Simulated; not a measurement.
# CH2GeO: what the fields show

The calculation's input:

```
crystal:
  periodic: [false, false, false]
  atoms:
    - {symbol: C, position_ang: [-1.035443, -1.415774, 0.922510]}
    - {symbol: Ge, position_ang: [0.920232, -1.247469, 0.937622]}
    - {symbol: O, position_ang: [-0.317333, -1.618462, -0.324058]}
    - {symbol: H, position_ang: [-1.676420, -0.534995, 0.912845]}
    - {symbol: H, position_ang: [-1.525979, -2.316673, 1.289209]}
basis:
  gaussian: {orbitals: def2-TZVPD}
hamiltonian: {xc: {name: PBE0}}
output: {forces: true, orbitals: {seedname: orbitals}}
```

Run with:

```sh
dft run input.yaml --threads 2 --pin off --max-ram 4350MiB --events-out events.jsonl --progress --plain --runs-dir runs
```

Geometry: r2SCAN-D4/def2-TZVP.

These are results of an electronic-structure code, isolated molecule in a Gaussian basis; Kohn-Sham density functional theory, functional PBE0, not measurements.

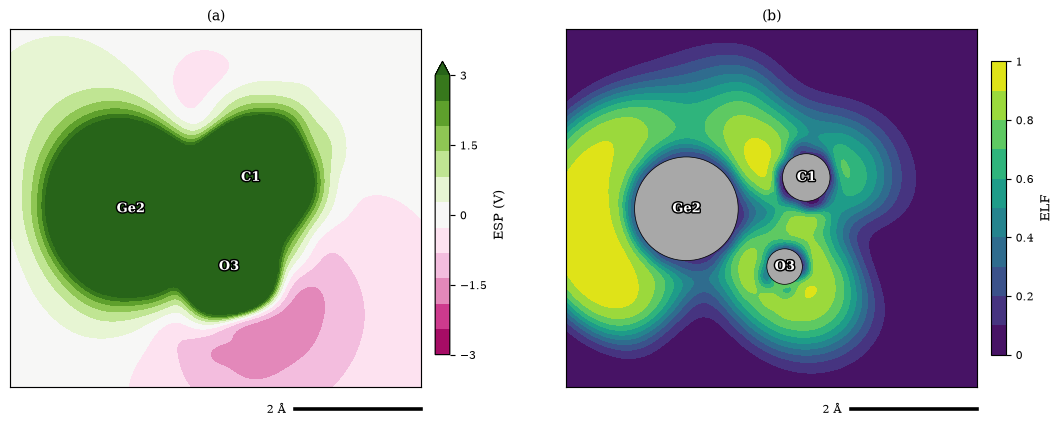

Figure 1. (a) electrostatic potential; (b) electron localisation function on the plane of atoms Ge2, C1 and O3. Grey discs cover the atomic cores in the ELF map.

What do the fields say about this system?

Answer.
- The plane passes through C, Ge and O nuclei.
- C–O (1.45 Å): the ELF peaks at about 0.85 between the atoms, as expected for a shared but strongly polarised pair.
- Ge–O (1.81 Å): the ELF peaks at about 0.80 in the valence shell of O, 0.5 Å from its nucleus, and is about 0.30 at the midpoint.
- C–Ge (1.96 Å): the ELF peaks at about 0.80 in the valence shell of C, 0.6 Å from its nucleus, and is about 0.45 at the midpoint.
- The ELF also peaks beside O3, away from the bonds: lone-pair regions.
- In this plane, outside the dense part of the molecule, the potential is most negative (−1.9 V) near O3.

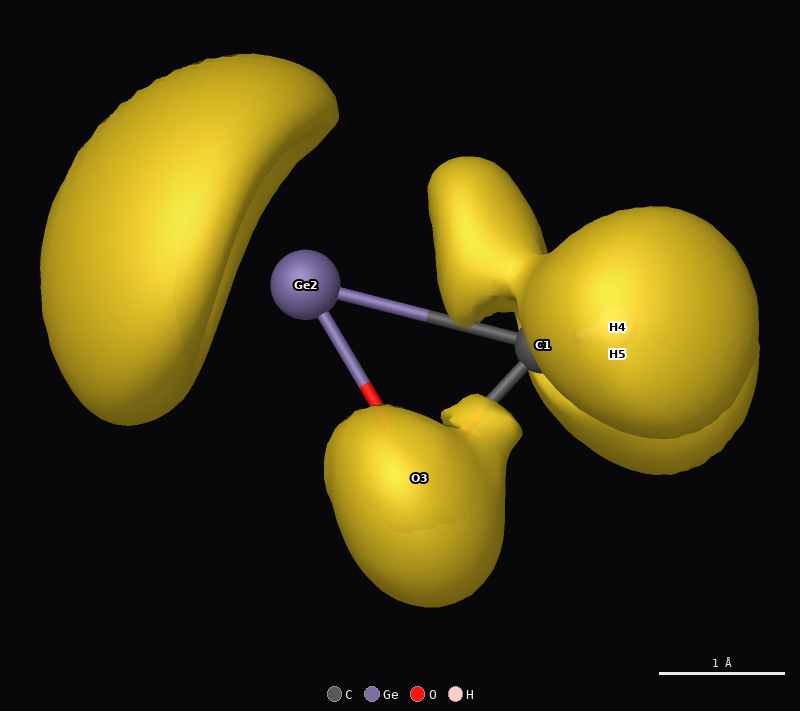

Figure 2. Isosurface of the electron localisation function at 0.75 (yellow), seen from one side. Core shells and regions of very low density are left out.

Where are the electrons localised?

Answer. The ELF exceeds this value in one region on O in which the atom's valence shell and bonds are merged, one lobe on Ge, pointing away from the bonds (lone pairs) and one joined region spread over several atoms (C, H), in which their bonds and any lone pairs are merged.

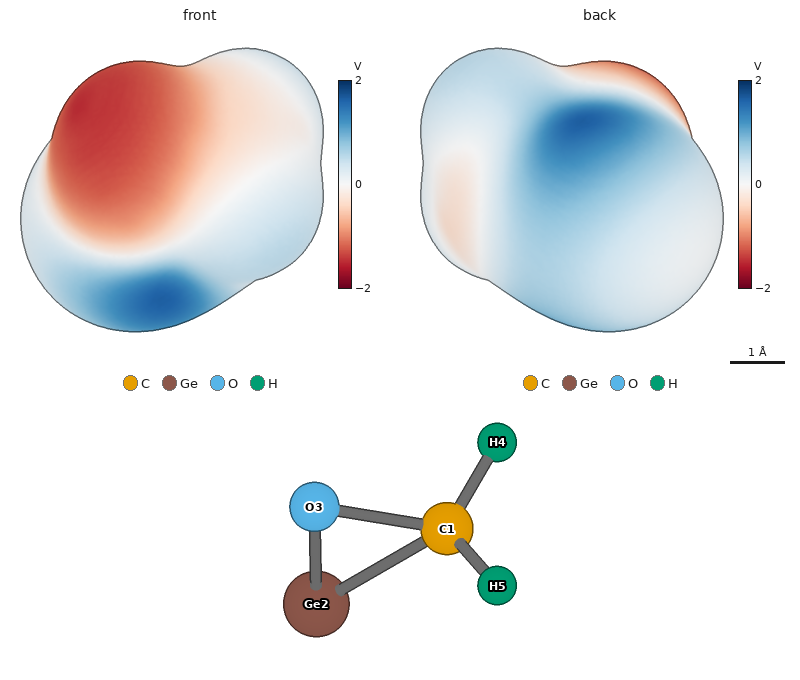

Figure 3. The electrostatic potential painted on the density surface at 0.001 e/bohr³, seen from the front and from behind; red is negative and blue positive. The bare structure is drawn below in the same view.

Describe the electrostatic potential map.

Answer. The most negative region (about −1.4 V) lies over O3, the most positive (about +1.6 V) over Ge2. O3 is a likely acceptor of a hydrogen bond.

How polar is the molecule by this calculation?

Answer. Its dipole moment is 1.92 D.

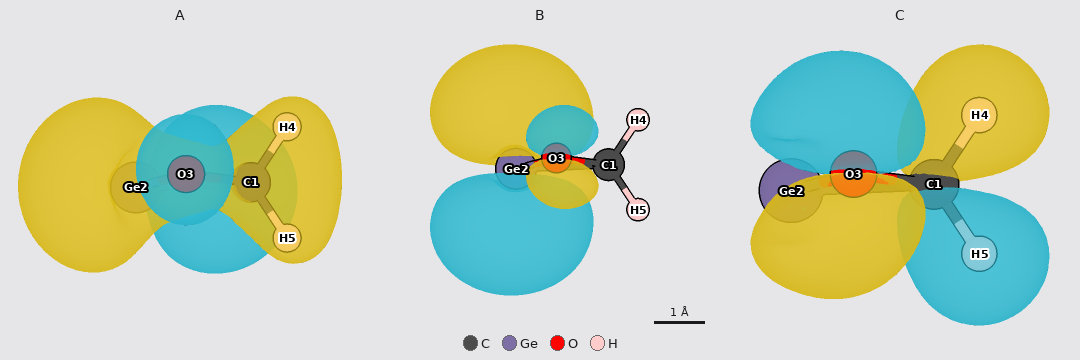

Figure 4. Three frontier orbitals at ±0.08 Å⁻³ᐟ² (yellow and cyan are the two phases), in no order.

Order the three orbitals by energy and name them.

Answer. C is the HOMO−1 (−8.28 eV). By Hirshfeld shares it lies mainly on O3 (about 60 %), C1 (about 15 %), Ge2 (about 10 %), H4 (about 10 %) and H5 (about 10 %). A is the HOMO (−6.73 eV). Its weight (Hirshfeld) is mainly on Ge2 (about 40 %), C1 (about 35 %) and O3 (about 15 %). B is the LUMO (−2.40 eV). By Hirshfeld shares it lies mainly on Ge2 (about 85 %) and O3 (about 10 %).

What is the HOMO–LUMO gap?

Answer. 4.33 eV between the orbital energies.

Time and hardware: the run behind this (5 atoms in its input) needed 6.9 s of wall time on 2 threads of Intel Xeon at 2.5 GHz (Skylake/Cascade Lake). The host was shared, so the time is rough. The program was a development build.
